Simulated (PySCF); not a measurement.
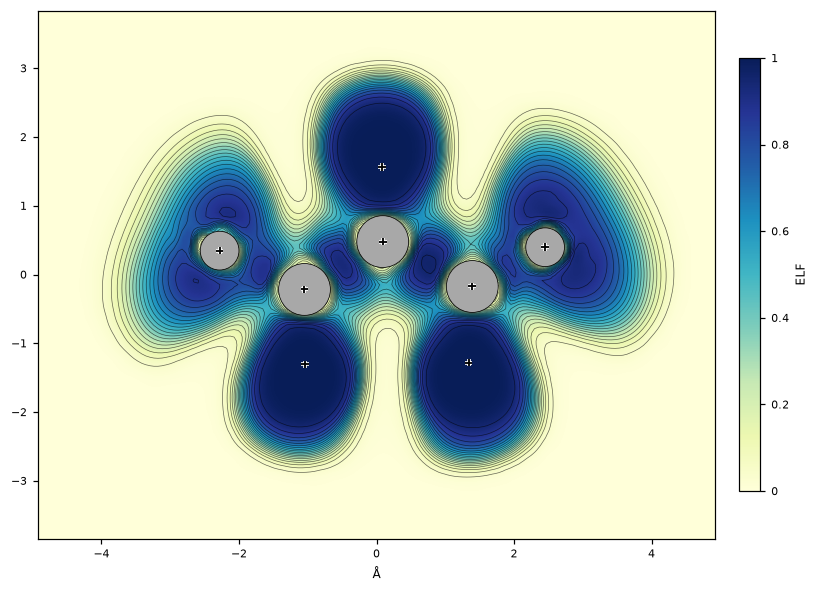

The electron localisation function on a plane through atoms (crosses mark nuclei in the plane; grey discs cover the cores).

Computed with PBE0/pcSseg-2, SCF density, gas phase, non-relativistic (PySCF).

Candidates:
A. C$_{3}$H$_{4}$S (SMILES C=CC=S)
B. C$_{3}$H$_{4}$O$_{2}$ (SMILES O=C/C=C/O)

Q: Which candidate gave the map?

A: Candidate B: C$_{3}$H$_{4}$O$_{2}$ on the plane of atoms C2, C3 and H7, which holds O, C and H. C–O (1.20 Å): the ELF peaks at about 0.85 between the atoms: a short, multiple covalent bond. C–C (1.33 Å): the ELF peaks at about 0.95 between the atoms; a short, multiple covalent bond.

Time and hardware: of two timed runs behind this (PBE0/pcSseg-2 NMR shielding), the shorter took 14 s of wall time and the longer 22 s, on one thread of Intel Xeon Platinum 8581C or Intel Xeon at 2.6 GHz. Shared hosts.
